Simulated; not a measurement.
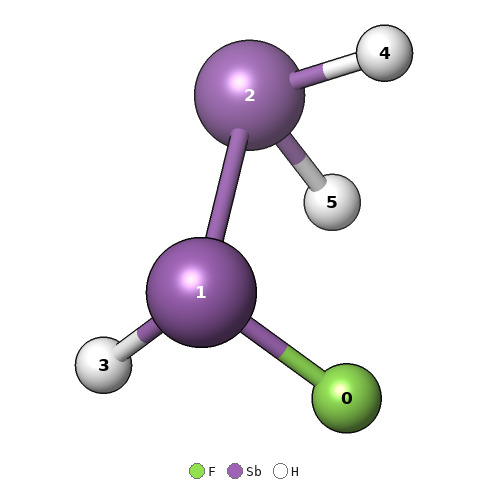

The picture shows the input geometry. Atoms are numbered from 0, in the order of the input.

Input:

```yaml
crystal:
  periodic: [false, false, false]
  atoms:
    - {symbol: F, position_ang: [-1.924014, -0.672934, -0.186389]}
    - {symbol: Sb, position_ang: [-0.255632, -1.124677, -1.035365]}
    - {symbol: Sb, position_ang: [1.325271, 0.898437, 0.167477]}
    - {symbol: H, position_ang: [0.220473, -2.197589, 0.219337]}
    - {symbol: H, position_ang: [0.446547, 2.089531, -0.683979]}
    - {symbol: H, position_ang: [0.229455, 0.943233, 1.472620]}
basis:
  gaussian: {orbitals: def2-SVP}
magnetization: {spin_polarized: true, initial_magnetization: 0}
hamiltonian: {xc: {name: BLYP}}
md: {timestep: 1 fs, n_steps: 20, ensemble: nve, temperature: 1000, initial_velocities: maxwell_boltzmann, seed: 958}
```

Command:

```sh
dft run in.yaml --threads 2 --pin off --events-out ev --progress --plain --max-ram 4352MiB
```

Result (its end):

```
mean field -15835.72521285 eV, -581.9521677320 hartree, gradient 2.1e-5 eV, S^2 0.000000; 1 other end points of the search recorded, 0 dependent functions left out
the calculation of the forces begins
reference -15835.72552412 eV, -581.9521791712 hartree; 29, 29 occupied and 52, 52 virtual orbitals, 954 factors
md step    20: t =    20.00 fs  T =   886.9 K  F+E_penalty+E_count = -15835.72521285 eV  E_kin = 0.458544 eV  conserved = -15835.26666839 eV  (31 SCF iters)
Total energy: -15835.72552412 eV, -581.9521791712 hartree
Atom 0 at    -1.915032    -0.629839    -0.107902 Å, force    -0.180067    -0.224897     0.148463 eV/Å
Atom 1 at    -0.260155    -1.141492    -1.057648 Å, force    -0.170299     0.333349    -0.609727 eV/Å
Atom 2 at     1.325934     0.906416     0.183549 Å, force     0.250028     0.438195    -0.057214 eV/Å
Atom 3 at     0.439618    -2.232052     0.051147 Å, force    -0.019421    -0.557027     0.587258 eV/Å
Atom 4 at     0.646327     1.876752    -1.098964 Å, force     0.111107     0.218200     0.156959 eV/Å
Atom 5 at     0.107390     1.445521     1.326863 Å, force     0.008652    -0.207819    -0.225739 eV/Å
Dipole moment:     0.408689    -0.143766    -0.219925 e Å
```

The run converged.

Time and hardware: the run behind this (6 atoms in its input) needed 48 s on 2 threads of Arm Neoverse V1. The host was shared with other jobs. The program was a development build.
